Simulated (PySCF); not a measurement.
C$_{7}$H$_{4}$ClO$_{2}$ (charge −1): excited-state calculation

C$_{7}$H$_{4}$ClO$_{2}$, charge −1, SMILES O=C([O-])c1ccc(Cl)cc1, computed with TDDFT HSE06/def2-SVPD, vertical, IEF-PCM methanol (non-equilibrium linear response), core orbitals frozen in the response (PySCF 2.14.0).

The geometry comes from this level: GFN2-xTB. It belongs to a series of runs on one base structure; here: solvent methanol; HSE06/def2-SVPD; 25 states; grid level 3.

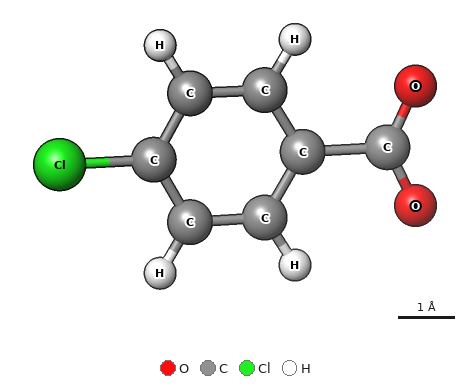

The structure (ball-and-stick view, seen at a tilt). Bond lengths as drawn: C–C 1.38 to 1.57 Å, C–Cl 1.75 Å, C–H 1.08 Å and C–O 1.24 Å.

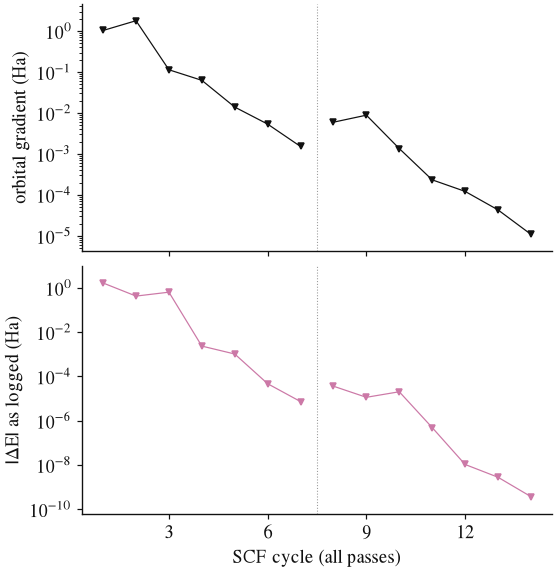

Convergence of the self-consistent field: orbital gradient and size of the energy change against the SCF cycle. The dotted line marks the change from a coarse to the final integration grid. The first 7 cycles use a coarse grid, the final grid takes over at cycle 8, and the field converges after 14 cycles in all.

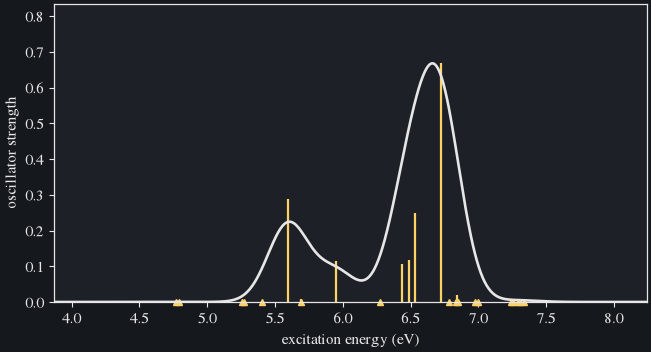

Computed excitations as sticks (degenerate states added up, dark ones marked on the axis), with a Gaussian envelope of 0.35 eV full width at half maximum, scaled to the tallest. Of the 25 states the lowest lies at 4.77 eV (f = 0.000); the strongest line is at 6.72 eV, or 184 nm (f = 0.668).

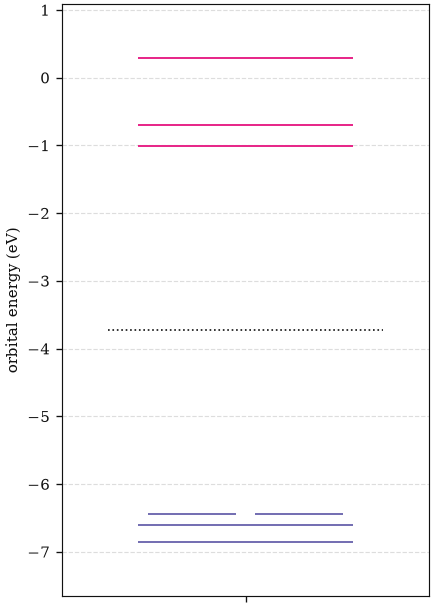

Orbital energies near the frontier; the dotted line parts filled from empty levels, and levels within 0.02 eV of each other stand side by side. Highest filled −6.44 eV, lowest empty −1.01 eV, 5.43 eV apart.

The input that produced these results follows, with the program's output.

**Input file**
```
{"job": {"kind": "uv", "xc": "HSE06", "basis": "def2-SVPD", "solvent": "methanol", "nstates": 25, "ntriplets": 0, "tda": false, "grid": 3}, "charge": -1, "multiplicity": 1}
O     -3.034158     0.992369     0.248133
C     -2.473940    -0.098238     0.085938
O     -2.956217    -1.230349    -0.038009
C     -0.903173    -0.035822     0.028652
C     -0.241066     1.176759     0.158945
C      1.140716     1.244344     0.111966
C      1.854784     0.073690    -0.067551
Cl     3.599180     0.143340    -0.128824
C      1.225030    -1.150631    -0.198286
C     -0.157729    -1.192620    -0.149584
H     -0.836240     2.068124     0.298512
H      1.660922     2.187264     0.212253
H      1.810052    -2.049919    -0.335388
H     -0.688840    -2.128784    -0.248924
```

The first line tells a small driver script what to run in PySCF; the rest is the geometry in Å.

Launch command:
```bash
OMP_NUM_THREADS=1 python <driver script> task.json out
```

**What the program printed**
```
coarse grid: 13880 points
cycle   1  E = -878.6436420888  dE =  1.668e+00  |g| = 1.037e+00  |ddm| = 1.204e+01
cycle   2  E = -878.2154988754  dE =  4.281e-01  |g| = 1.795e+00  |ddm| = 7.358e+00
cycle   3  E = -878.8581402760  dE = -6.426e-01  |g| = 1.138e-01  |ddm| = 5.097e+00
cycle   4  E = -878.8604979802  dE = -2.358e-03  |g| = 6.286e-02  |ddm| = 4.932e-01
cycle   5  E = -878.8615325617  dE = -1.035e-03  |g| = 1.398e-02  |ddm| = 1.926e-01
cycle   6  E = -878.8615796498  dE = -4.709e-05  |g| = 5.359e-03  |ddm| = 8.129e-02
cycle   7  E = -878.8615869840  dE = -7.334e-06  |g| = 1.522e-03  |ddm| = 2.864e-02
final grid: 185104 points
cycle   8  E = -878.9869566673  dE = -3.638e-05  |g| = 5.965e-03  |ddm| = 3.651e-01
cycle   9  E = -878.9869452067  dE =  1.146e-05  |g| = 8.858e-03  |ddm| = 5.008e-02
cycle  10  E = -878.9869656043  dE = -2.040e-05  |g| = 1.357e-03  |ddm| = 3.266e-02
cycle  11  E = -878.9869660971  dE = -4.928e-07  |g| = 2.334e-04  |ddm| = 6.146e-03
cycle  12  E = -878.9869661077  dE = -1.060e-08  |g| = 1.220e-04  |ddm| = 9.049e-04
cycle  13  E = -878.9869661105  dE = -2.810e-09  |g| = 4.314e-05  |ddm| = 4.192e-04
cycle  14  E = -878.9869661109  dE = -3.743e-10  |g| = 1.091e-05  |ddm| = 1.181e-04
converged SCF energy = -878.9869661109

Static polarisability (au): isotropic 150.391, principal 89.114 158.592 203.467

Singlet excitations
state   eV       nm        f      main configurations
  1   4.7734    259.7   0.00001   H-1->L 0.98
  2   4.7894    258.9   0.00000   H->L 0.96
  3   5.2539    236.0   0.00046   H-2->L+1 0.55, H-4->L 0.27, H-3->L 0.18
  4   5.2728    235.1   0.00000   H-1->L+1 1.00
  5   5.4048    229.4   0.00010   H->L+1 1.00
  6   5.5960    221.6   0.28676   H-2->L 0.85, H-3->L+1 0.10
  7   5.6926    217.8   0.00728   H-3->L 0.76, H-4->L 0.18
  8   5.9487    208.4   0.11362   H-3->L+1 0.79, H-4->L+1 0.16
  9   6.2728    197.7   0.00015   H-2->L+2 0.94
 10   6.4339    192.7   0.10519   H->L+2 0.36, H-4->L 0.23, H-2->L+1 0.17
 11   6.4904    191.0   0.11784   H-1->L+2 0.80, H-1->L+3 0.14
 12   6.5306    189.9   0.24934   H->L+2 0.40, H-4->L 0.28, H-2->L+1 0.21
 13   6.7216    184.5   0.66758   H-4->L+1 0.72, H-3->L+1 0.09
 14   6.7858    182.7   0.00027   H-3->L+2 0.70, H-4->L+2 0.24
 15   6.8322    181.5   0.00590   H-1->L+3 0.72, H-1->L+2 0.14
 16   6.8391    181.3   0.01984   H->L+3 0.65, H->L+2 0.23
 17   6.8495    181.0   0.00465   H-2->L+3 0.94
 18   6.9751    177.8   0.00000   H-5->L 0.86
 19   6.9938    177.3   0.00001   H-4->L+2 0.44, H-3->L+3 0.31, H-3->L+4 0.09
 20   7.2371    171.3   0.00257   H-1->L+6 0.79, H-1->L+9 0.10
 21   7.2405    171.2   0.00000   H->L+6 0.45, H-3->L+3 0.20, H-4->L+2 0.11
 22   7.2538    170.9   0.00000   H->L+6 0.33, H-3->L+3 0.31, H-4->L+2 0.11
 23   7.2951    170.0   0.00055   H->L+4 0.81, H->L+3 0.14
 24   7.3059    169.7   0.00138   H-1->L+4 0.82, H-1->L+3 0.10
 25   7.3401    168.9   0.00221   H-5->L+1 0.63, H-2->L+4 0.28
```

**Summary**

| quantity | value |
| --- | --- |
| outcome | converged |
| total energy | −878.986966 hartree |
| HOMO | −6.44 eV |
| LUMO | −1.01 eV |
| mean polarisability | 150.39 a.u. |
| lowest excitation | 4.77 eV |
| hardware | 1 CPU thread, shared host |
| wall time | 2.5 min |
| peak memory | 1.3 GiB |

**Notes**

Settings chosen away from the usual ones: solvent methanol; HSE06/def2-SVPD; 25 states; grid level 3.

Hardware used: one thread of Arm Neoverse N1. The machine was shared with other jobs.
